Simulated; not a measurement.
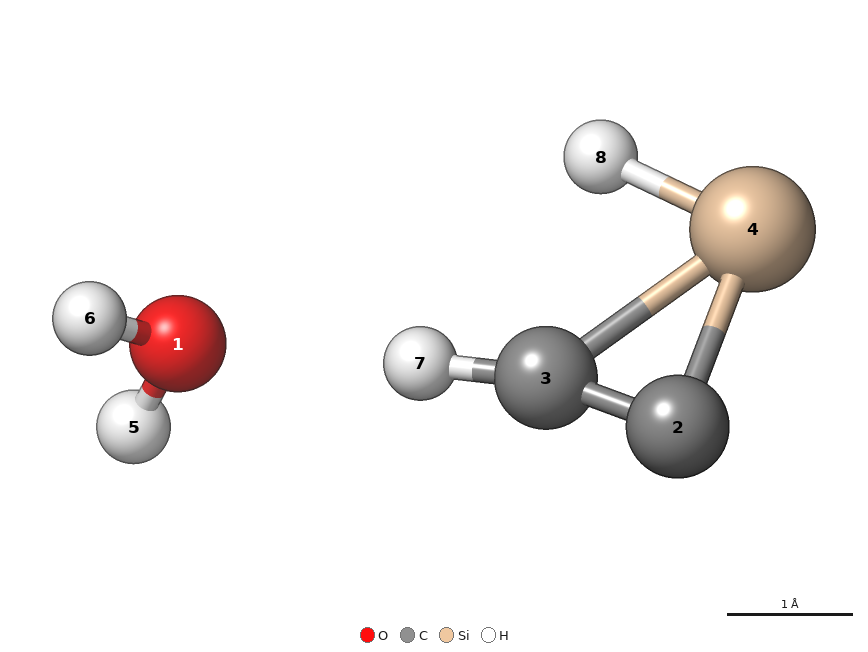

The atoms are numbered. The geometry was computed by an optimisation with PBE0-D4/def2-TZVP. No frequency run is at hand to confirm it as a minimum.

Give these bond angles: H5–O1–H6, C3–C2–Si4, C2–C3–Si4, C2–C3–H7, Si4–C3–H7, C2–Si4–C3, C2–Si4–H8, C3–Si4–H8.

```tsv
angle	degrees
H5–O1–H6	105.5
C3–C2–Si4	78.1
C2–C3–Si4	65.1
C2–C3–H7	165.7
Si4–C3–H7	129.2
C2–Si4–C3	36.8
C2–Si4–H8	106.9
C3–Si4–H8	70.1
```

Time and hardware: the PBE0-D4/def2-TZVP run behind this (8 atoms in its input) took 44 s of wall time on 2 threads of Arm Neoverse V1. The host was shared with other jobs. The program was a development build.
